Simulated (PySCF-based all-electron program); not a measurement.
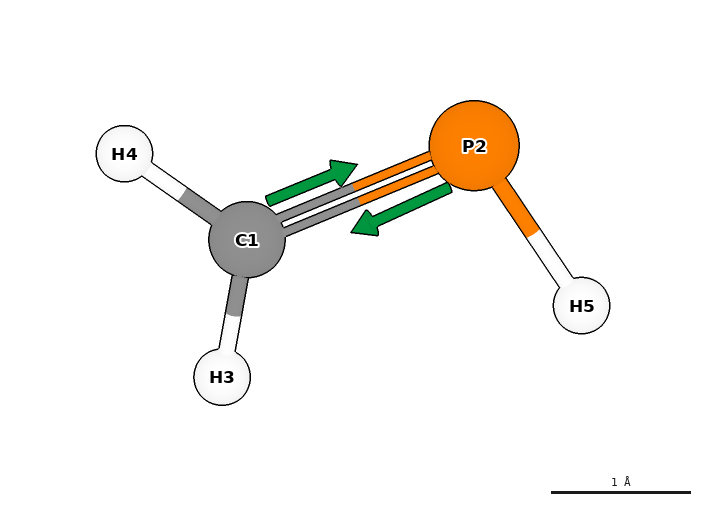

Arrows show the forces on the atoms, 0.2 Å of arrow for 1 eV/Å; forces under a tenth of the largest aren't drawn. Level of theory: r2SCAN, all-electron, scalar-relativistic (spin-free Dirac), large uncontracted Gaussian sets (PySCF-based all-electron program).

On which atom is the force largest, and how large is it?

On P2: 4.12 eV/Å.

Which bond do the forces act along most?

C1–P2, now 1.840 Å: the forces pull its atoms together, so a first step downhill shortens it.

List the force components in the frame of the picture (x right, y up, z towards the viewer), in eV/Å.

```json
{"atom": "C1", "Fx": "3.29", "Fy": "1.35", "Fz": "0.92"}
{"atom": "P2", "Fx": "−3.62", "Fy": "−1.66", "Fz": "−1.08"}
{"atom": "H3", "Fx": "0.25", "Fy": "0.22", "Fz": "0.12"}
{"atom": "H4", "Fx": "0.36", "Fy": "−0.06", "Fz": "0.02"}
{"atom": "H5", "Fx": "−0.29", "Fy": "0.15", "Fz": "0.02"}
```
